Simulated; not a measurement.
# SrI2 (135 atoms) in the fluid state, part 2 of 2

Wanted: pair distributions and atomic motion in SrI2 (135 atoms) at high temperature.

Kohn-Sham DFT, PBE+D3(BJ), PAW (set soft_2, large core), plane waves.

The cell: 45 Sr and 90 I. Sampling is at Γ alone, for a cell whose shortest periodic width is 19 Å. The levels lack spin–orbit coupling.

So far. Step 4 (Brought to 900 K): Over the second half of 600 fs the temperature averages 904 K with swings of 80 K r.m.s. From first frame to last Sr has the largest mean square displacement, 0.89 Å² at the end; the farthest move is 1.84 Å. The run spans 0.60 ps, too short for its means to be equilibrium values. Step 5 (Liquid at 900 K): Over the second half of 3060 fs the temperature averages 902 K with swings of 68 K r.m.s. The conserved energy stays within 0.03 meV/atom.

## Step 7: Single point at the last frame

The last frame is solved again with fuller output, to read the electronic structure of a thermally displaced geometry.

input.yaml reads:

```yaml
crystal:
  lattice:
    - [18.5353, 0.0, 0.0]
    - [0.0, 18.5353, 0.0]
    - [0.0, 0.0, 18.5353]
  atoms:
    - { symbol: Sr, position: [0.39475, 0.18122, 0.53905] }
    - { symbol: Sr, position: [0.95213, 0.32045, 0.56025] }
    - { symbol: Sr, position: [0.62001, 0.83381, 0.92384] }
    - { symbol: Sr, position: [0.26336, 0.2945, 0.73762] }
    [... 125 atom lines left out ...]
    - { symbol: I, position: [0.40366, 0.17596, 0.73032] }
    - { symbol: I, position: [0.60924, 0.45171, 0.76719] }
    - { symbol: I, position: [0.42374, 0.38251, 0.76844] }
    - { symbol: I, position: [0.21024, 0.19211, 0.58883] }
    - { symbol: I, position: [0.57216, 0.24467, 0.58963] }
    - { symbol: I, position: [0.88191, 0.92061, 0.96324] }
kpoints:
  mp_grid: { grid: [1, 1, 1] }
hamiltonian:
  xc: pbe
  pseudopotentials: { kind: paw, core: large }
  dispersion: d3bj
scf:
  occupations: { method: fermi_dirac, width: 0.078 }
output:
  forces: true
  stress: true
  populations: true
  dos:
    method: { smearing: { sigma: 0.08 } }
    de: 0.1
    projected: { site_lists: { I: [I], Sr: [Sr] } }
  eigenvalues: true
  write_density: true
  write_potential: true
  volumetric_format: npy
  elf: true
```

On the command line:

```sh
> dft run input.yaml --threads 32 --pin off --max-ram 143360MiB --backend cuda --events-out ev --progress --plain --runs-dir out
```

It took 4.3 s on 1 × NVIDIA GB200 with 32 threads of Arm Neoverse V2, shared host; peak memory 1.8 GiB; 15 s of CPU time.

That memory is the host's; the program planned up to 13.6 GiB on the GPU.

The run gave:

* free energy: -624820.6294 eV
* free energy per atom: -4628.3010 eV/atom
* SCF cycles: 10
* pressure: -0.4312 GPa
* r.m.s. force component: 0.4797 eV/Å
* longest force: 1.967 eV/Å
* Fermi energy: 4.403 eV
* gap (highest filled to lowest empty level): 2.128 eV
* spilling of the projection: 0.01115

Neighbours are counted within 4.43 Å (I-Sr), the cutoffs taken from the dynamics.

Length of the force by element and coordination:

```
element  coordination  atoms  mean length of the force (eV/Å)  spread   least   most
      I           all     90                            0.715   0.381  0.0956   1.92
      I             2      9                            0.671   0.371   0.231   1.50
      I             3     44                            0.692   0.340  0.0957   1.47
      I             4     32                            0.753   0.420   0.196   1.92
      I             5      5                            0.750   0.444   0.336   1.60
     Sr           all     45                            0.747   0.449   0.148   1.97
     Sr             5      3                            0.593  0.0882   0.517  0.717
     Sr             6      9                            0.609   0.419   0.221   1.72
     Sr             7     30                            0.787   0.427   0.148   1.97
     Sr             8      3                            0.910   0.737   0.306   1.95
```

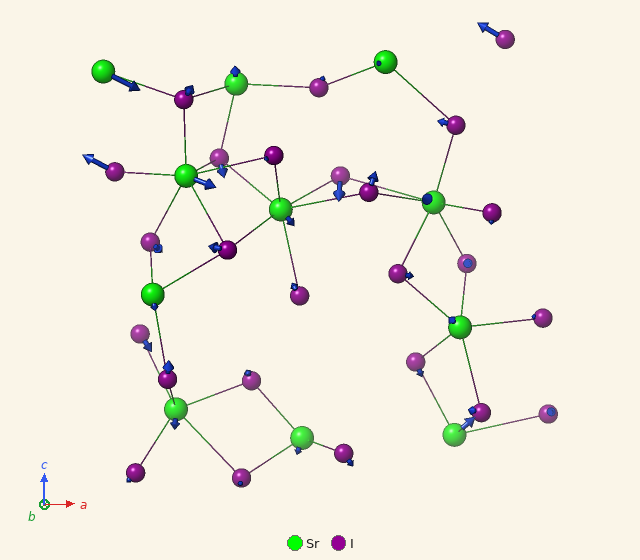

Forces as arrows; the longest in the cell is 1.97 eV/Å. Drawn is a slice 5 Å thick, seen along the normal of the ac plane. Bonds to atoms that aren't drawn are left out.

Löwdin charges by element and coordination (they lack the spilled electrons, 0.089 e an atom on average):

| element | coordination | atoms | mean charge (e) | spread | least | most |
| --- | --- | --- | --- | --- | --- | --- |
| I | all | 90 | -0.656 | 0.0168 | -0.694 | -0.615 |
| I | 2 | 9 | -0.665 | 0.0162 | -0.694 | -0.642 |
| I | 3 | 44 | -0.657 | 0.018 | -0.694 | -0.620 |
| I | 4 | 32 | -0.653 | 0.0154 | -0.675 | -0.615 |
| I | 5 | 5 | -0.654 | - | -0.661 | -0.651 |
| Sr | all | 45 | 1.58 | 0.0139 | 1.54 | 1.61 |
| Sr | 5 | 3 | 1.59 | 0.0178 | 1.56 | 1.60 |
| Sr | 6 | 9 | 1.59 | - | 1.58 | 1.60 |
| Sr | 7 | 30 | 1.58 | 0.014 | 1.54 | 1.61 |
| Sr | 8 | 3 | 1.58 | - | 1.57 | 1.59 |

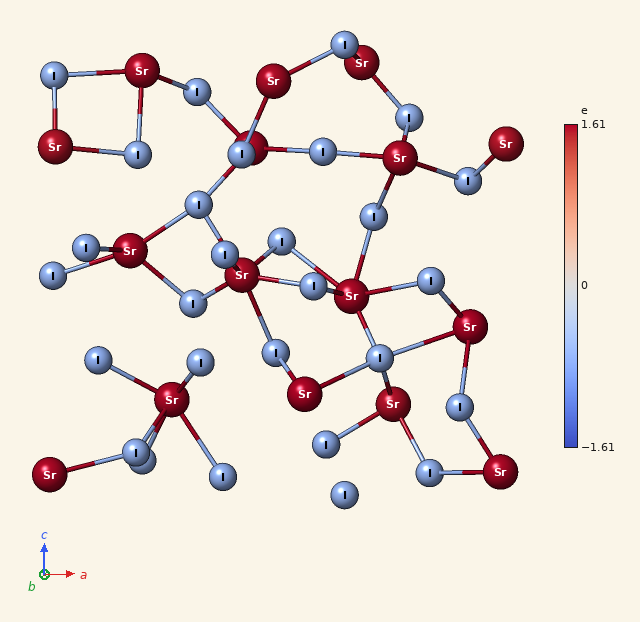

Atoms coloured by Löwdin charge. Drawn is a slice 6 Å thick, seen along the normal of the ac plane. Bonds to atoms that aren't drawn are left out.

States in the cell by windows of 1 eV, zero at the Fermi level; some projections on atomic orbitals stand beside the total:

```csv
from (eV),to (eV),total,I p,I s
-18,-17,18.3,0.2,0.2
-17,-14,0.0,0.0,0.0
-14,-13,67.7,0.2,63.4
-13,-12,105.9,0.4,102.2
-12,-11,6.5,0.0,6.2
-11,-5,0.0,0.0,0.0
-5,-4,89.6,80.4,0.6
-4,-3,200.1,189.2,0.8
-3,-2,188.6,181.4,0.5
-2,-1,61.7,59.6,0.2
-1,0,0.3,0.3,0.0
0,1,0.2,0.0,0.0
1,2,44.4,2.0,0.9
```

The curve was stored every 0.100 eV, coarse against its broadening of 0.08 eV, so these counts are rough.

Between -26 and -18 eV lie 252 more states.

The stored curve holds about 990 of the 1080 electrons; the rest, give or take the few that broadening carries across the Fermi level, lie in deeper levels below its range.

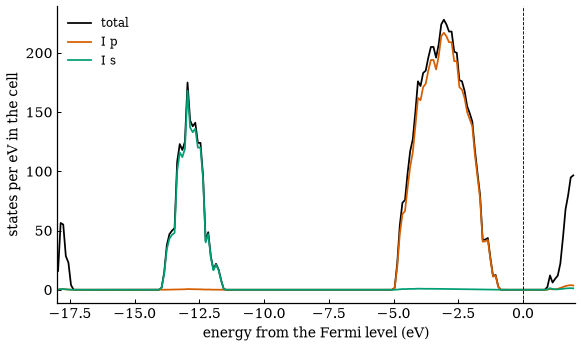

Total and projected density of states, with the broadening of the input.

Not all projections were asked for or kept, so they needn't add up to the total.

The levels nearest the highest filled one (over half full), pooled over k-points and spins:

| level less the highest filled one (eV) | occupation |
| --- | --- |
| -0.372 | 2 |
| -0.322 | 2 |
| -0.27 | 2 |
| -0.254 | 2 |
| -0.166 | 2 |
| 0 | 2 |
| 2.13 | 0 |
| 2.36 | 0 |
| 2.53 | 0 |
| 2.57 | 0 |
| 2.65 | 0 |
| 2.69 | 0 |

Mean Löwdin charges: I -0.66, Sr +1.58 e (they miss 1.1 % of the electrons, so they add up to more than the cell's charge).

## Step 8: Summary of results

* mean temperature, second half (liquid at 900 K): 901.6 K
* temperature swing, second half (liquid at 900 K): 68.42 K
* mean pressure, second half (liquid at 900 K): -0.0345 GPa
* slope of the conserved energy against time, by least squares (liquid at 900 K): -0.0009 meV/atom/ps
* free energy per atom: -4628.3010 eV/atom
* pressure: -0.4312 GPa
* r.m.s. force component: 0.4797 eV/Å
* gap (highest filled to lowest empty level): 2.128 eV
* wall time of the 5 DFT runs: 22 min

In words: Melting at 1350 K: by the end of the lags followed (0.32 ps), the least mobile element has a mean square displacement of 0.71 Å², too little over such short lags to show that the memory of the start is lost. Liquid at 900 K: by the end of the lags followed (1.53 ps), the least mobile element has a mean square displacement of 2.3 Å². Liquid at 900 K: the slope of the later half of the mean square displacement gives diffusion coefficients of about 2.2e-5 cm²/s (I); over so short a run these are rough. Liquid at 900 K: by these cutoffs 49 % of I atoms have 3 and 67 % of Sr atoms have 7 bonded neighbours. Between filled and empty levels lie 2.13 eV (at Γ alone); a semilocal functional tends to put such gaps too low. In a disordered cell it changes from sample to sample and from frame to frame.

Caveats: The pressure of a single frame lacks the kinetic term, about 0.26 GPa here.

[Logs are printed without paths, hosts, clocks, repeated set-up lines and the standing remarks that a program may print on its own settings, such as how far it seeks lower states.]

[Hosts, paths, dates, database ids (printed as entryN), source tags and the programs' standing remarks are cut or masked in the printed files.]
